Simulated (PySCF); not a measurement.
# C$_{3}$H$_{11}$BN$_{2}$Si (SMILES CN[BH2-][N+]#C[SiH2]C): what the fields show

```xyz
18

C    -2.2847    0.6740   -0.4432
N    -2.3259   -0.5358    0.3083
B    -1.6868   -1.7801   -0.2336
N    -0.2576   -1.3182   -0.4679
C     0.4925   -0.4581   -0.6808
Si    1.7832    0.8466   -0.9871
C     3.1697    0.5124    0.2618
H    -1.2416    1.0472   -0.5981
H    -2.7115    0.4952   -1.4308
H    -2.8491    1.4641    0.0552
H    -2.1409   -0.3657    1.2879
H    -1.6705   -2.6661    0.5529
H    -2.0789   -2.0746   -1.3184
H     2.2182    0.6569   -2.3723
H     1.2007    2.1751   -0.7771
H     3.5427   -0.5052    0.1809
H     4.0080    1.1848    0.1030
H     2.8238    0.6539    1.2826
```

Geometry: GFN2-xTB.

Method: PySCF, PBE0/pcSseg-1, SCF density, gas phase, non-relativistic.

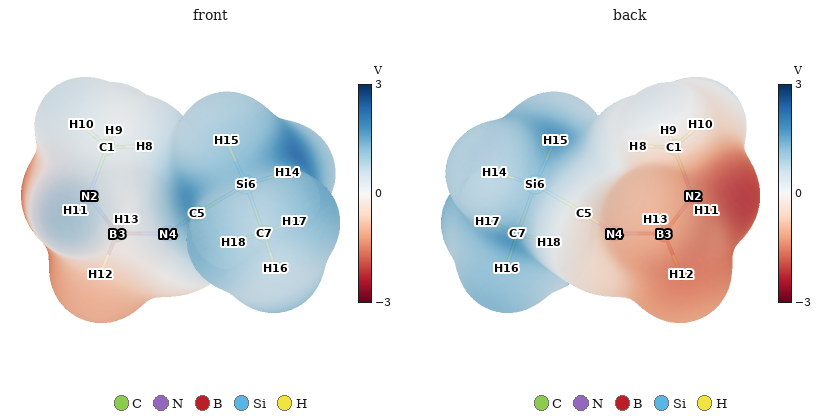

Figure 1. The electrostatic potential painted on the density surface at 0.002 e/bohr³, seen from the front and from behind; red is negative and blue positive.

Which sites attract a positive test charge, and which a negative one?

Answer. A positive charge is drawn to the negative regions and a negative charge to the positive ones. The most negative region (about −2.1 V, or −48 kcal/mol for a unit charge) lies over N2, the most positive (about +2.1 V, or +48 kcal/mol for a unit charge) over Si6. N2 is a likely acceptor of a hydrogen bond.

How polar is the molecule by this calculation?

Answer. Its dipole moment is 6.63 D.

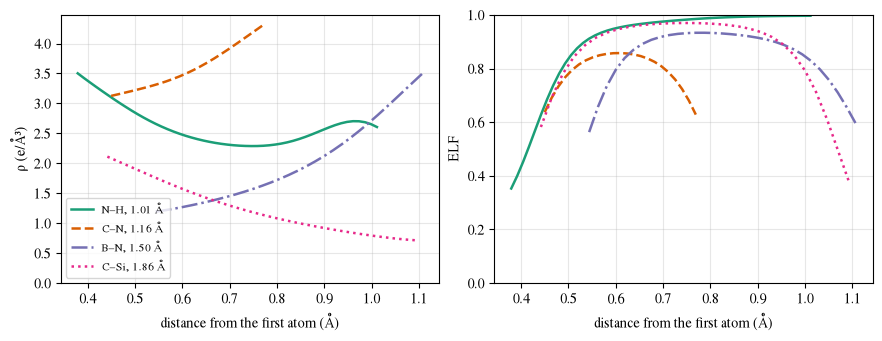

Figure 2. Electron density and ELF along straight lines between neighbouring atoms. The curves leave out the atomic cores.

What kind of bonding do the profiles show?

Answer. N–H (1.01 Å): ρ is about 2.8 e/Å³ halfway; the ELF climbs to about 1 towards the hydrogen, as it does in any bond to H; a covalent bond by its length.
C–N (1.16 Å): ρ at the midpoint is about 3.4 e/Å³; the ELF peaks at about 0.85 between the atoms; a short, multiple covalent bond.
B–N (1.50 Å): ρ at the midpoint is about 1.6 e/Å³; the ELF peaks at about 0.95 between the atoms, as expected for a polar covalent bond.
C–Si (1.86 Å): the density is about 0.88 e/Å³ at the midpoint; the ELF peaks at about 0.95 between the atoms; localised, covalent bonding.

Run time: the PBE0/pcSseg-1 NMR shielding run behind this (18 atoms in its input) took 74 s of wall time on one thread of Arm Neoverse N1, with a peak memory of 0.82 GiB. The host was shared with other jobs, which can slow a run.
